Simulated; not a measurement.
# WC: one candidate of a structure search, part 2 of 2

Where does this trial cell of WC go when cell and atoms are let free?

DFT PBE, scalar-relativistic, plane waves, PAW. Earlier steps stand in the parts before.

## 4. Full relaxation

The end of the coarse run is made exact in the group found at a tolerance of 0.06 Å and reduced to its primitive cell.

The input, input.yaml:

```yaml
crystal:
  lattice:
    - [2.7238889881, 0.0, 0.0]
    - [0.0, 2.7238889881, 0.0]
    - [0.0, 0.0, 2.7238889881]
  atoms:
    - { symbol: W, position: [0.5, 0.5, 0.5] }
    - { symbol: C, position: [0.0, 0.0, 0.0] }
basis:
  ecutwfc: 420
kpoints:
  mp_grid: { grid: [20, 20, 20] }
hamiltonian:
  xc: pbe
scf:
  occupations: { method: gaussian, width: 0.1 }
output:
  forces: true
  stress: true
  eigenvalues: true
  write_density: true
  write_potential: true
  elf: true
  volumetric_format: npy
relax:
  adjacent_minimum: "off"
  f_tol: 0.01
  max_steps: 80
  cell: { stress_tol: 0.05 }
```

Command:

```sh
dft run input.yaml --threads 1 --pin off --max-ram 2560MiB --backend cpu --events-out ev --progress --plain --runs-dir out
```

The program printed:

```text
Warning: RAYON_NUM_THREADS=1 ignored (pool sized by the plan → 1); use --threads N
Engine: dft, x86_64-unknown-linux-gnu
Pseudopotentials: kind: paw
Pseudopotential: W, paw, valence charge 14, recommended cutoff 420 eV (normal), W.paw
Pseudopotential: C, paw, valence charge 4, recommended cutoff 420 eV (normal), C.paw
Functional definition: PBE
  parameter kappa = 0.804
  parameter beta = 0.06672455060314922
  exchange = pbe_x(kappa = kappa, mu = beta*pi^2/3)
  correlation = pbe_c(beta = beta)
Crystal: 2 atoms, lattice volume = 20.210 Å³
Basis set: ecut = 420 eV, 389 PW (Γ), exchange–correlation on 40×40×40 points (8 copies of the dense FFT grid, shifted against one another)
Bands: 13, of which v1, the nominal top of the filled ones, is band 9 counted from 1 (8 counted from 0)
Symmetry: 48 space group operations
Space group: Pm-3m (ITA 221), of the structure as read, at distance tolerance 2.7e-5 Å
k-points: 286 of 8000
Non-local potential: W, projectors of the file, l = 0: 3, l = 1: 2, l = 2: 2, l = 3: 1
Non-local potential: C, projectors of the file, l = 0: 2, l = 1: 2, l = 2: 1
PAW form: soft (Blöchl's): semilocal exchange-correlation on the pseudo side does not see the compensation charge
PAW one-centre angular grid: W, 590 points (default); XC on 64 Gauss nodes
PAW one-centre angular grid: C, 110 points (default); XC on 64 Gauss nodes
Initial density: superposition of atomic densities (neutral atoms: chi_scale 0, normalization atom), corrected by the library's trained network
Initial wavefunctions: pseudopotential atomic-orbital guess
Functional: x = pbe(κ = 0.804, μ = 0.2195149727645171), c = pbe(β = 0.06672455060314922)
SCF iter   1: F=—  HF=-10634.267896 eV  |F-HF|=—  |Δ(HF+E_count)|=         —  Δρ=1.89e-2  dr2=1.06e-1  ethr=1.77e-3  ⟨swp⟩=5.0  Hψ=17984  notcnv=0
preconditioner: auto → none  [metal: Δε(μ)=0.044 eV  Ē_g=9.499 eV  σ=0.100 eV  W_gap=0.24  n_scr=6 (ndim 8)  ℏωp=26.1 eV  f_vac=0.000  D(μ)=0.50/eV (n_scr^D=0)  sad-step TF]
SCF iter   2: F=—  HF=-10634.259990 eV  |F-HF|=—  |Δ(HF+E_count)|=   7.91e-3  Δρ=1.39e-2  dr2=5.96e-2  ethr=5.89e-4  ⟨swp⟩=1.0  Hψ=6006  notcnv=0
SCF iter   3: F=—  HF=-10634.249003 eV  |F-HF|=—  |Δ(HF+E_count)|=   1.10e-2  Δρ=3.10e-3  dr2=3.12e-3  ethr=3.31e-4  ⟨swp⟩=1.3  Hψ=3855  notcnv=0
SCF iter   4: F=—  HF=-10634.248324 eV  |F-HF|=—  |Δ(HF+E_count)|=   6.79e-4  Δρ=2.40e-4  dr2=9.52e-6  ethr=1.73e-5  ⟨swp⟩=1.8  Hψ=4226  notcnv=0
SCF iter   5: F=—  HF=-10634.248328 eV  |F-HF|=—  |Δ(HF+E_count)|=   4.57e-6  Δρ=5.59e-5  dr2=1.73e-7  ethr=5.29e-8  ⟨swp⟩=2.0  Hψ=6009  notcnv=0
SCF iter   6: F=-10634.248329 eV  HF=-10634.248329 eV  |F-HF|=1.79e-9  |Δ(HF+E_count)|=   1.97e-7  Δρ=8.33e-6  dr2=4.46e-9  ethr=5.56e-10  ⟨swp⟩=9.7  Hψ=24879  notcnv=0
SCF 1 converged in 6 iterations: F = -10634.248329 eV  dr2 = 4.46e-9
relax step   1: F+E_penalty+E_count = -10634.24832861 eV  Δ(F+E_penalty+E_count) = +0.000e0 eV  max|allowed force component| = 3.261e-29 eV/Å  Δτ_max = 0.0000 Å  P = +0.773 GPa  Ω = 20.210 Å³  (6 SCF iters, dr2 threshold 1.00e-7 eV, accepted)
Crystal: 2 atoms, lattice volume = 20.278 Å³
Initial density: handed on by an earlier stage of this run
Initial wavefunctions: those handed on with the density
iter 1 solved again at ethr=8.58e-7 eV; its pass at ethr=3.10e-3 eV (dr2=1.54e-4 eV) is discarded
SCF iter   1: F=—  HF=-10634.248303 eV  |F-HF|=—  |Δ(HF+E_count)|=         —  Δρ=7.65e-4  dr2=1.56e-4  ethr=8.58e-7  ⟨swp⟩=2.0  Hψ=20350  notcnv=0
preconditioner: auto → none  [metal: Δε(μ)=0.006 eV  Ē_g=9.399 eV  σ=0.100 eV  W_gap=0.03  n_scr=6 (ndim 8)  ℏωp=26.1 eV  f_vac=0.000  D(μ)=0.73/eV (n_scr^D=6)]
SCF iter   2: F=—  HF=-10634.248282 eV  |F-HF|=—  |Δ(HF+E_count)|=   2.08e-5  Δρ=3.30e-4  dr2=3.10e-5  ethr=8.58e-7  ⟨swp⟩=1.0  Hψ=3718  notcnv=0
iter 3 did not close the SCF: its close was put off for the readings that it lacked (scf_convergence_deferred on its scf_iter line)
SCF iter   3: F=-10634.248276 eV  HF=-10634.248276 eV  |F-HF|=5.79e-8  |Δ(HF+E_count)|=   5.98e-6  Δρ=2.71e-5  dr2=1.20e-7  ethr=1.72e-7  ⟨swp⟩=1.3  Hψ=4027  notcnv=0
iter 4 did not close the SCF: its close was put off for the readings that it lacked (scf_convergence_deferred on its scf_iter line)
SCF iter   4: F=-10634.248276 eV  HF=-10634.248276 eV  |F-HF|=1.18e-9  |Δ(HF+E_count)|=   1.25e-8  Δρ=5.24e-6  dr2=3.87e-9  ethr=6.67e-10  ⟨swp⟩=2.2  Hψ=5287  notcnv=0
iter 5 did not close the SCF: its close was put off for the readings that it lacked (scf_convergence_deferred on its scf_iter line)
SCF iter   5: F=-10634.248276 eV  HF=-10634.248276 eV  |F-HF|=5.46e-12  |Δ(HF+E_count)|=  9.88e-10  Δρ=1.02e-6  dr2=9.72e-11  ethr=2.15e-11  ⟨swp⟩=2.4  Hψ=5568  notcnv=0
SCF iter   6: F=-10634.248276 eV  HF=-10634.248276 eV  |F-HF|=3.64e-12  |Δ(HF+E_count)|=  5.82e-11  Δρ=8.50e-8  dr2=8.67e-13  ethr=1.00e-12  ⟨swp⟩=4.3  Hψ=16640  notcnv=0
SCF 2 converged in 6 iterations: F = -10634.248276 eV  dr2 = 8.67e-13
relax step   2: F+E_penalty+E_count = -10634.24827593 eV  Δ(F+E_penalty+E_count) = +5.268e-5 eV  max|allowed force component| = 1.331e-30 eV/Å  Δτ_max = 0.0000 Å  P = -0.465 GPa  Ω = 20.278 Å³  energy of the carried Pulay correction = -1.173e-4 eV  (6 SCF iters, dr2 threshold 2.00e-7 eV, accepted)
Crystal: 2 atoms, lattice volume = 20.253 Å³
iter 1 solved again at ethr=1.20e-7 eV; its pass at ethr=3.10e-3 eV (dr2=2.17e-5 eV) is discarded
SCF iter   1: F=—  HF=-10634.248359 eV  |F-HF|=—  |Δ(HF+E_count)|=         —  Δρ=2.87e-4  dr2=2.18e-5  ethr=1.20e-7  ⟨swp⟩=2.0  Hψ=20323  notcnv=0
preconditioner: auto → none  [metal: Δε(μ)=0.005 eV  Ē_g=9.414 eV  σ=0.100 eV  W_gap=0.03  n_scr=6 (ndim 8)  ℏωp=26.1 eV  f_vac=0.000  D(μ)=0.73/eV (n_scr^D=6)]
SCF iter   2: F=—  HF=-10634.248358 eV  |F-HF|=—  |Δ(HF+E_count)|=   5.63e-7  Δρ=1.23e-4  dr2=4.33e-6  ethr=1.20e-7  ⟨swp⟩=1.0  Hψ=3718  notcnv=0
iter 3 did not close the SCF: its close was put off for the readings that it lacked (scf_convergence_deferred on its scf_iter line)
SCF iter   3: F=-10634.248358 eV  HF=-10634.248358 eV  |F-HF|=8.04e-9  |Δ(HF+E_count)|=   8.35e-7  Δρ=1.02e-5  dr2=1.69e-8  ethr=2.41e-8  ⟨swp⟩=1.3  Hψ=4037  notcnv=0
iter 4 did not close the SCF: its close was put off for the readings that it lacked (scf_convergence_deferred on its scf_iter line)
SCF iter   4: F=-10634.248358 eV  HF=-10634.248358 eV  |F-HF|=1.82e-10  |Δ(HF+E_count)|=   1.84e-9  Δρ=2.00e-6  dr2=5.68e-10  ethr=9.41e-11  ⟨swp⟩=2.2  Hψ=5308  notcnv=0
iter 5 did not close the SCF: its close was put off for the readings that it lacked (scf_convergence_deferred on its scf_iter line)
SCF iter   5: F=-10634.248358 eV  HF=-10634.248358 eV  |F-HF|=1.82e-12  |Δ(HF+E_count)|=  1.44e-10  Δρ=3.80e-7  dr2=1.41e-11  ethr=3.16e-12  ⟨swp⟩=2.4  Hψ=5460  notcnv=0
SCF iter   6: F=-10634.248358 eV  HF=-10634.248358 eV  |F-HF|=3.64e-12  |Δ(HF+E_count)|=  1.82e-12  Δρ=3.23e-8  dr2=1.24e-13  ethr=1.00e-12  ⟨swp⟩=4.4  Hψ=15274  notcnv=0
SCF 3 converged in 6 iterations: F = -10634.248358 eV  dr2 = 1.24e-13
relax step   3: F+E_penalty+E_count = -10634.24835751 eV  Δ(F+E_penalty+E_count) = -8.159e-5 eV  max|allowed force component| = 1.841e-29 eV/Å  Δτ_max = 0.0000 Å  P = -0.002 GPa  Ω = 20.253 Å³  energy of the carried Pulay correction = -7.314e-5 eV  (6 SCF iters, dr2 threshold 2.00e-7 eV, accepted)
Initial wavefunctions: pseudopotential atomic-orbital guess (no wavefunctions were taken with the density)
iter 1 solved again at ethr=3.36e-8 eV; its pass at ethr=3.10e-3 eV (dr2=6.05e-6 eV) is discarded
SCF iter   1: F=—  HF=-10634.248439 eV  |F-HF|=—  |Δ(HF+E_count)|=         —  Δρ=1.01e-5  dr2=3.90e-9  ethr=3.36e-8  ⟨swp⟩=3.1  Hψ=28692  notcnv=0
preconditioner: auto → none  [metal: Δε(μ)=0.003 eV  Ē_g=9.413 eV  σ=0.100 eV  W_gap=0.02  n_scr=6 (ndim 8)  ℏωp=26.1 eV  f_vac=0.000  D(μ)=0.73/eV (n_scr^D=6)]
SCF iter   2: F=—  HF=-10634.248441 eV  |F-HF|=—  |Δ(HF+E_count)|=   1.45e-6  Δρ=5.11e-6  dr2=9.84e-10  ethr=2.17e-11  ⟨swp⟩=2.8  Hψ=6820  notcnv=0
SCF iter   3: F=—  HF=-10634.248441 eV  |F-HF|=—  |Δ(HF+E_count)|=   1.17e-9  Δρ=6.65e-7  dr2=5.83e-11  ethr=5.47e-12  ⟨swp⟩=2.0  Hψ=5100  notcnv=0
iter 4 did not close the SCF: its close was put off for the readings that it lacked (scf_convergence_deferred on its scf_iter line)
SCF iter   4: F=-10634.248441 eV  HF=-10634.248441 eV  |F-HF|=7.28e-12  |Δ(HF+E_count)|=  1.09e-11  Δρ=3.51e-7  dr2=1.41e-11  ethr=1.00e-12  ⟨swp⟩=1.0  Hψ=3718  notcnv=0
iter 5 did not close the SCF: its close was put off for the readings that it lacked (scf_convergence_deferred on its scf_iter line)
SCF iter   5: F=-10634.248441 eV  HF=-10634.248441 eV  |F-HF|=1.82e-12  |Δ(HF+E_count)|=  5.46e-12  Δρ=2.46e-8  dr2=8.29e-14  ethr=1.00e-12  ⟨swp⟩=1.0  Hψ=3718  notcnv=0
iter 6 did not close the SCF: its close was put off for the readings that it lacked (scf_convergence_deferred on its scf_iter line)
SCF iter   6: F=-10634.248441 eV  HF=-10634.248441 eV  |F-HF|=0.00e0  |Δ(HF+E_count)|=  3.64e-12  Δρ=8.16e-9  dr2=6.12e-15  ethr=1.00e-12  ⟨swp⟩=1.0  Hψ=3718  notcnv=0
iter 7 did not close the SCF: its close was put off for the readings that it lacked (scf_convergence_deferred on its scf_iter line)
SCF iter   7: F=-10634.248441 eV  HF=-10634.248441 eV  |F-HF|=3.64e-12  |Δ(HF+E_count)|=  3.64e-12  Δρ=1.32e-9  dr2=4.17e-16  ethr=1.00e-12  ⟨swp⟩=1.0  Hψ=3718  notcnv=0
SCF iter   8: F=-10634.248441 eV  HF=-10634.248441 eV  |F-HF|=1.82e-12  |Δ(HF+E_count)|=  1.82e-12  Δρ=2.61e-10  dr2=5.64e-18  ethr=1.00e-12  ⟨swp⟩=2.3  Hψ=10063  notcnv=0
SCF 4 converged in 8 iterations: F = -10634.248441 eV  dr2 = 5.64e-18
relax step   4: F+E_penalty+E_count = -10634.24844073 eV  Δ(F+E_penalty+E_count) = -8.322e-5 eV  max|allowed force component| = 1.012e-29 eV/Å  Δτ_max = 0.0000 Å  P = +0.002 GPa  Ω = 20.253 Å³  stress off target by 1.93e-3 GPa  SCF on the basis re-selected at this cell (its energy is not comparable with the rows above)  (8 SCF iters)
basis re-selected at this cell: Δ(F+E_penalty+E_count) = -8.322e-5 eV, ΔP = +0.004 GPa vs the last step (what re-selecting the basis moved, of the pressure what is left beyond the Pulay correction that the steps carried, after the strain that the cell walked since its last selection, with what the two solves' SCF thresholds leave and, on support functions, any second-order correction that the steps lacked; it is no measure of the basis error at this ecutwfc). This SCF's stress stands 1.93e-3 GPa from its target on what of the cell is left free (relax.cell.stress_tol is 5.00e-2 GPa) and its largest allowed force component is 1.01e-29 eV/Å (relax.f_tol is 1.00e-2 eV/Å): within both
SCF converged after 8 iterations
Free energy (F): -10634.248441 eV
Harris-Foulkes:  -10634.248441 eV  (|F-HF|=1.82e-12)
Internal energy: -10634.244801 eV  (E = F + TS)
E sigma→0 (E₀):  -10634.246621 eV
Entropy (-TS):   -0.003640 eV (-1.820 meV/atom)
Fermi energy:    22.142551 eV
--- Per-component energies (eV) ---
  E_band       = -42.906829
  E_kinetic    = 540.381250
  E_local      = -617.228073  (includes V_loc(G=0)·N_el)
  E_nonlocal   = 26.766519
  E_hartree    = 218.890098
  E_xc         = -315.843509
  E_vxc        = -299.589875  (∫ρ·V_xc dr)
  E_paw        = -8661.172481  (= ΣΔE_a)
  E_vpaw       = -131.016793  (= ΣTr[D̂ρ^β])
  E_aug_tail   = -0.000052  (compensation charges beyond the density's cutoff)
  E_ewald      = -1826.038552
  E_smearing   = -0.003640  (= −TS)
  E_closure    = 0.000000  (closes the sum)
  Σ components = -10634.248441   (vs F -10634.248441, Δ=0.00e0)
--- Forces (eV/Å), atoms counted from 1 ---
  atom   1  W      0.00000000    -0.00000000     0.00000000
  atom   2  C      0.00000000    -0.00000000     0.00000000
  max |Σ_I F_I| component: 2.18e-29 eV/Å
--- Stress (GPa, compression-positive) ---
        0.001925       0.000000      -0.000000
        0.000000       0.001925      -0.000000
       -0.000000      -0.000000       0.001925
  P = ⅓ Tr σ = 0.0019 GPa (0.019 kbar)
--- Band table (eV; the first three rows and the last of 286) ---
  k-point 0: bands = ["-52.6882", "-16.5232", "-16.5232", "-16.5232", "6.7187", "16.9322", "16.9322", "22.1418", "22.1418", "22.1418", "24.9478", "24.9478", "24.9478"]
  k-point 1: bands = ["-52.6866", "-16.5496", "-16.5209", "-16.5209", "6.7802", "16.9491", "16.9556", "21.9687", "21.9687", "22.0477", "24.9596", "25.1200", "25.1200"]
  k-point 2: bands = ["-52.6820", "-16.6253", "-16.5142", "-16.5142", "6.9616", "16.9628", "17.0244", "21.5479", "21.5479", "21.8510", "24.9940", "25.5417", "25.5417"]
  k-point 285: bands = ["-52.4958", "-17.2343", "-17.2343", "-17.2343", "13.7910", "13.7910", "13.7910", "13.9404", "27.9036", "27.9036", "29.7631", "29.7631", "29.7631"]
--- Relaxed structure (3 steps of the walk, 3 accepted, 1 SCFs on fresh bases) ---
  F+E_penalty+E_count = -10634.24844073 eV   max|allowed force component| = 1.012e-29 eV/Å   (the final SCF, on the basis selected at the relaxed cell)
  cell:  # Å, volume = 20.2526 Å³
    - [2.7257965008513345, 2.4876595115001794e-34, 8.827178911774831e-35]
    - [2.407412430484045e-34, 2.7257965008513345, 4.012354050806741e-36]
    - [8.024708101613482e-35, 4.012354050806741e-36, 2.7257965008513345]
  atoms:
    - { symbol: W, position: [0.49999999999999994, 0.49999999999999994, 0.49999999999999994] }
    - { symbol: C, position: [-1.8412800910769614e-37, -2.301600113628499e-38, -2.3016001133773044e-38] }
```

Wall time 14 s (1 thread of Intel Xeon Platinum 8488C (Sapphire Rapids), shared host); peak memory 0.45 GiB.

Relaxation path:

```
step  energy from step 1 (eV/cell)  largest force component (eV/Å)  pressure (GPa)  volume (Å³)
   1                        0.0000                          0.0000            0.77        20.21
   2                        0.0001                          0.0000           -0.47        20.28
   3                        0.0000                          0.0000            0.00        20.25
   4                       -0.0001                          0.0000            0.00        20.25
```

Step 1 is the start. Step 4 repeats the geometry before it on a plane-wave basis chosen anew for that cell, so its energy need not be comparable with the rows above.

|  | before | after | change |
| --- | --- | --- | --- |
| a (Å) | 2.724 | 2.726 | +0.1 % |
| b (Å) | 2.724 | 2.726 | +0.1 % |
| c (Å) | 2.724 | 2.726 | +0.1 % |
| volume (Å³/atom) | 10.11 | 10.13 | +0.2 % |
| shortest distance (Å) | 2.359 | 2.361 | +0.1 % |
| space group (0.01 Å) | Pm-3m | Pm-3m | same |

The run keeps the 48 symmetry operations of the start, so it could not have lowered the symmetry.

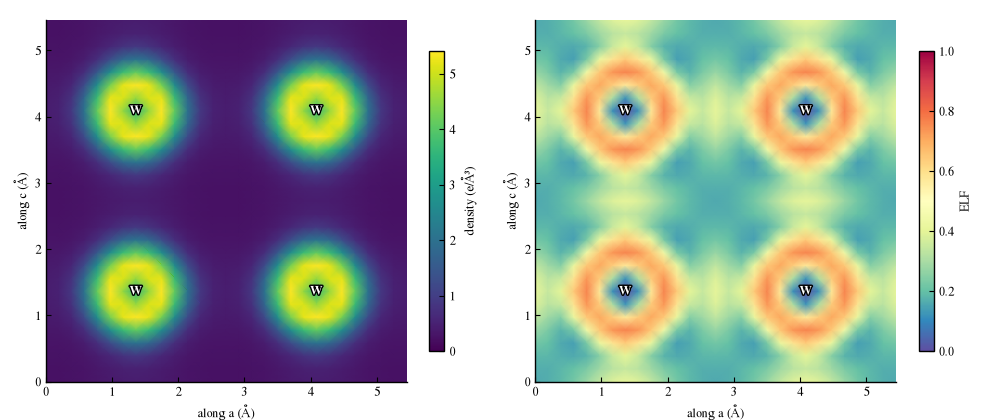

Density (left) and ELF (right) in a lattice plane of the grid's cell (edges 2.73 and 2.73 Å, at 0.500 of the third edge), which holds W. Only atoms in the plane are labelled. Both are smooth fields of the valence electrons: close to the nuclei they are not physical.

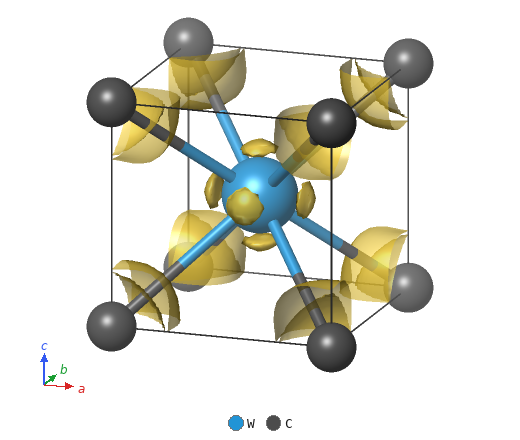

Surface of ELF = 0.73, drawn in one cell.

Outside the cores ELF peaks at 0.79 in the shell around C, 0.7 Å from C.

## 5. Changing settings: dr2_threshold 1.0e-11

The input, input.yaml:

```yaml
crystal:
  lattice:
    - [2.7257965009, 0.0, 0.0]
    - [0.0, 2.7257965009, 0.0]
    - [0.0, 0.0, 2.7257965009]
  atoms:
    - { symbol: W, position: [0.5, 0.5, 0.5] }
    - { symbol: C, position: [0.0, 0.0, 0.0] }
basis:
  ecutwfc: 420
kpoints:
  mp_grid: { grid: [20, 20, 20] }
hamiltonian:
  xc: pbe
scf:
  occupations: { method: gaussian, width: 0.1 }
  convergence: { dr2_threshold: 1.0e-11 }
output:
  forces: true
  eigenvalues: true
  stress: true
```

Command:

```sh
dft run input.yaml --threads 1 --pin off --max-ram 2560MiB --backend cpu --events-out ev --progress --plain --runs-dir out
```

The program printed:

```text
Warning: RAYON_NUM_THREADS=1 ignored (pool sized by the plan → 1); use --threads N
Engine: dft, x86_64-unknown-linux-gnu
Pseudopotentials: kind: paw
Pseudopotential: W, paw, valence charge 14, recommended cutoff 420 eV (normal), W.paw
Pseudopotential: C, paw, valence charge 4, recommended cutoff 420 eV (normal), C.paw
Functional definition: PBE
  parameter kappa = 0.804
  parameter beta = 0.06672455060314922
  exchange = pbe_x(kappa = kappa, mu = beta*pi^2/3)
  correlation = pbe_c(beta = beta)
Crystal: 2 atoms, lattice volume = 20.253 Å³
Basis set: ecut = 420 eV, 389 PW (Γ), exchange–correlation on 40×40×40 points (8 copies of the dense FFT grid, shifted against one another)
Bands: 13, of which v1, the nominal top of the filled ones, is band 9 counted from 1 (8 counted from 0)
Symmetry: 48 space group operations
Space group: Pm-3m (ITA 221), of the structure as read, at distance tolerance 2.7e-5 Å
k-points: 286 of 8000
Non-local potential: W, projectors of the file, l = 0: 3, l = 1: 2, l = 2: 2, l = 3: 1
Non-local potential: C, projectors of the file, l = 0: 2, l = 1: 2, l = 2: 1
PAW form: soft (Blöchl's): semilocal exchange-correlation on the pseudo side does not see the compensation charge
PAW one-centre angular grid: W, 590 points (default); XC on 64 Gauss nodes
PAW one-centre angular grid: C, 110 points (default); XC on 64 Gauss nodes
Initial density: superposition of atomic densities (neutral atoms: chi_scale 0, normalization atom), corrected by the library's trained network
Initial wavefunctions: pseudopotential atomic-orbital guess
Functional: x = pbe(κ = 0.804, μ = 0.2195149727645171), c = pbe(β = 0.06672455060314922)
SCF iter   1: F=—  HF=-10634.268052 eV  |F-HF|=—  |Δ(HF+E_count)|=         —  Δρ=1.89e-2  dr2=1.06e-1  ethr=1.77e-3  ⟨swp⟩=5.0  Hψ=17982  notcnv=0
preconditioner: auto → none  [metal: Δε(μ)=0.043 eV  Ē_g=9.479 eV  σ=0.100 eV  W_gap=0.24  n_scr=6 (ndim 8)  ℏωp=26.1 eV  f_vac=0.000  D(μ)=0.50/eV (n_scr^D=0)  sad-step TF]
SCF iter   2: F=—  HF=-10634.260118 eV  |F-HF|=—  |Δ(HF+E_count)|=   7.93e-3  Δρ=1.39e-2  dr2=5.98e-2  ethr=5.91e-4  ⟨swp⟩=1.0  Hψ=6006  notcnv=0
SCF iter   3: F=—  HF=-10634.249118 eV  |F-HF|=—  |Δ(HF+E_count)|=   1.10e-2  Δρ=3.11e-3  dr2=3.15e-3  ethr=3.32e-4  ⟨swp⟩=1.3  Hψ=3847  notcnv=0
SCF iter   4: F=—  HF=-10634.248435 eV  |F-HF|=—  |Δ(HF+E_count)|=   6.83e-4  Δρ=2.41e-4  dr2=9.42e-6  ethr=1.75e-5  ⟨swp⟩=1.8  Hψ=4218  notcnv=0
SCF iter   5: F=—  HF=-10634.248442 eV  |F-HF|=—  |Δ(HF+E_count)|=   7.01e-6  Δρ=5.70e-5  dr2=1.83e-7  ethr=5.24e-8  ⟨swp⟩=2.0  Hψ=6026  notcnv=0
SCF iter   6: F=—  HF=-10634.248441 eV  |F-HF|=—  |Δ(HF+E_count)|=   9.77e-7  Δρ=8.29e-6  dr2=4.45e-9  ethr=1.02e-9  ⟨swp⟩=2.3  Hψ=5400  notcnv=0
SCF iter   7: F=—  HF=-10634.248441 eV  |F-HF|=—  |Δ(HF+E_count)|=   2.80e-9  Δρ=9.34e-7  dr2=6.96e-11  ethr=2.47e-11  ⟨swp⟩=2.6  Hψ=5916  notcnv=0
SCF iter   8: F=-10634.248441 eV  HF=-10634.248441 eV  |F-HF|=1.82e-12  |Δ(HF+E_count)|=  4.37e-11  Δρ=7.10e-8  dr2=1.57e-12  ethr=1.00e-12  ⟨swp⟩=6.3  Hψ=15624  notcnv=0
SCF 1 converged in 8 iterations: F = -10634.248441 eV  dr2 = 1.57e-12
SCF converged after 8 iterations
Free energy (F): -10634.248441 eV
Harris-Foulkes:  -10634.248441 eV  (|F-HF|=1.82e-12)
Internal energy: -10634.244801 eV  (E = F + TS)
E sigma→0 (E₀):  -10634.246621 eV
Entropy (-TS):   -0.003640 eV (-1.820 meV/atom)
Fermi energy:    22.142551 eV
--- Per-component energies (eV) ---
  E_band       = -42.906834
  E_kinetic    = 540.381253
  E_local      = -617.228092  (includes V_loc(G=0)·N_el)
  E_nonlocal   = 26.766520
  E_hartree    = 218.890114
  E_xc         = -315.843510
  E_vxc        = -299.589876  (∫ρ·V_xc dr)
  E_paw        = -8661.172483  (= ΣΔE_a)
  E_vpaw       = -131.016795  (= ΣTr[D̂ρ^β])
  E_aug_tail   = -0.000052  (compensation charges beyond the density's cutoff)
  E_ewald      = -1826.038552
  E_smearing   = -0.003640  (= −TS)
  E_closure    = -0.000000  (closes the sum)
  Σ components = -10634.248441   (vs F -10634.248441, Δ=0.00e0)
--- Forces (eV/Å), atoms counted from 1 ---
  atom   1  W      0.00000000    -0.00000000     0.00000000
  atom   2  C     -0.00000000    -0.00000000    -0.00000000
  max |Σ_I F_I| component: 2.87e-29 eV/Å
--- Stress (GPa, compression-positive) ---
        0.001929      -0.000000       0.000000
       -0.000000       0.001929       0.000000
        0.000000       0.000000       0.001929
  P = ⅓ Tr σ = 0.0019 GPa (0.019 kbar)
--- Band table (eV; the first three rows and the last of 286) ---
  k-point 0: bands = ["-52.6882", "-16.5232", "-16.5232", "-16.5232", "6.7187", "16.9322", "16.9322", "22.1418", "22.1418", "22.1418", "24.9478", "24.9478", "24.9478"]
  k-point 1: bands = ["-52.6866", "-16.5496", "-16.5209", "-16.5209", "6.7802", "16.9491", "16.9556", "21.9687", "21.9687", "22.0477", "24.9596", "25.1200", "25.1200"]
  k-point 2: bands = ["-52.6820", "-16.6253", "-16.5142", "-16.5142", "6.9616", "16.9628", "17.0244", "21.5479", "21.5479", "21.8510", "24.9940", "25.5417", "25.5417"]
  k-point 285: bands = ["-52.4958", "-17.2343", "-17.2343", "-17.2343", "13.7910", "13.7910", "13.7910", "13.9404", "27.9036", "27.9036", "29.7631", "29.7631", "29.7631"]
```

It took 3 s on 1 thread of Intel Xeon Platinum 8488C (Sapphire Rapids), shared host; peak memory 0.41 GiB.

```
    run     ending  energy change  pressure (GPa)  gap (eV)  force (eV/Å)  cycles  time
 step 4  converged              0             0.0      0.00          0.00       -  14 s
variant  converged   0.0 meV/atom             0.0      0.00          0.00       8   3 s
```

The changed convergence setting doesn't alter the result here (within 0.5 meV/atom).

## 6. Summary of results

What follows sums up all 2 parts. Changes of volume or cell count from the first structure of part 1.

| quantity | value |
| --- | --- |
| symmetry at the end (tolerance 0.05 Å) | space group Pm-3m (No. 221) |
| conventional cell | a = 2.726 Å, b = 2.726 Å, c = 2.726 Å, α = 90.00°, β = 90.00°, γ = 90.00° |
| volume | 10.13 Å³/atom |
| energy over the elements | +0.76 eV/atom |
| gap on the mesh | none (metal) |

What this shows: The space group Pm-3m (No. 221) is kept, and the volume per atom shrinks by 30.4 % from the first guess. The formation energy is positive, so the separate elements lie lower. No finished test with a distortion of lower symmetry is shown, so the end may be a saddle point. The runs treat W without spin-orbit coupling.
